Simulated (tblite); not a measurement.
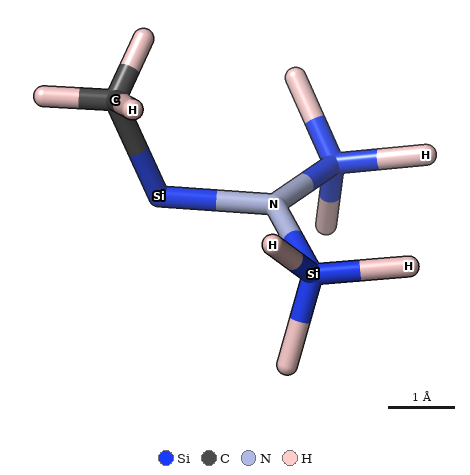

Figure 1. The input geometry (stick view, seen at a tilt).

**Frequency calculation, with input and output: CH₉NSi₃**

The run: frequency calculation of CH₉NSi₃, multiplicity 3. Method and program: GFN2-xTB harmonic vibrations, gas phase (tblite 0.8.0).

Input file
```
{"job": {"kind": "ir", "xc": "GFN2-xTB", "basis": "xTB"}, "charge": 0, "multiplicity": 3}
Si     0.744256    -0.321387     1.241809
C      2.434061    -0.515605     0.342482
N     -0.552317     0.117636     0.139634
Si    -1.050374     1.782782     0.091411
Si    -1.422331    -1.247302    -0.502024
H      3.212612    -0.763215     1.053016
H      2.695339     0.411960    -0.158143
H      2.370550    -1.305264    -0.400656
H      0.178320     2.575868     0.049846
H     -1.850968     1.989666    -1.114719
H     -1.837446     2.085850     1.290059
H     -0.421416    -2.143184    -1.085774
H     -2.344648    -0.771017    -1.533080
H     -2.155638    -1.896789     0.586140
```

The first line tells a small driver script what to run in tblite; the rest is the geometry in Å.

Machine: 1 CPU thread, shared host.

Launched with:
```bash
OMP_NUM_THREADS=1 python <driver script> task.json out
```

Output
```
mode    cm-1     km/mol
  1      31.0      0.28
  2      37.4      0.33
  3      85.7      1.47
  4     110.2      0.33
  5     115.4      0.14
  6     154.3      0.47
  7     180.1      1.27
  8     219.2      4.78
  9     490.9      0.63
 10     529.1      2.77
 11     575.3     35.49
 12     577.7     17.27
 13     597.4    165.92
 14     668.9      9.87
 15     746.8     36.52
 16     762.4    232.89
 17     777.4     21.53
 18     788.0    265.14
 19     793.6    675.23
 20     816.5     76.62
 21     824.7    313.89
 22     834.3     47.71
 23     885.5    345.17
 24     984.5    232.13
 25    1308.4      1.49
 26    1468.5      2.24
 27    1468.7      1.84
 28    2218.5    156.05
 29    2224.8    183.93
 30    2231.0    636.16
 31    2243.1     68.29
 32    2249.5    380.97
 33    2258.2    499.57
 34    3013.4     11.00
 35    3018.7     16.27
 36    3074.4     14.20
```

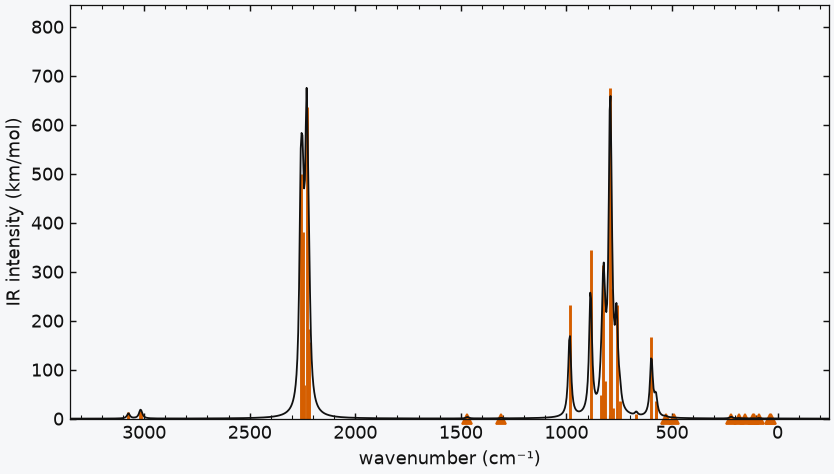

Figure 2. Harmonic infrared spectrum, unscaled: sticks (degenerate modes added up, dark ones marked on the axis) with a Lorentzian envelope of 16 cm⁻¹ full width, scaled to the tallest stick. 36 modes from 31 to 3074 cm⁻¹, none imaginary. The strongest line is at 794 cm⁻¹ (675 km/mol).

Results in brief

- outcome: converged
- wall time: 0.86 s
- peak memory: 0.19 GiB

Hardware: one thread of Arm Neoverse N1. The machine was shared with other jobs.
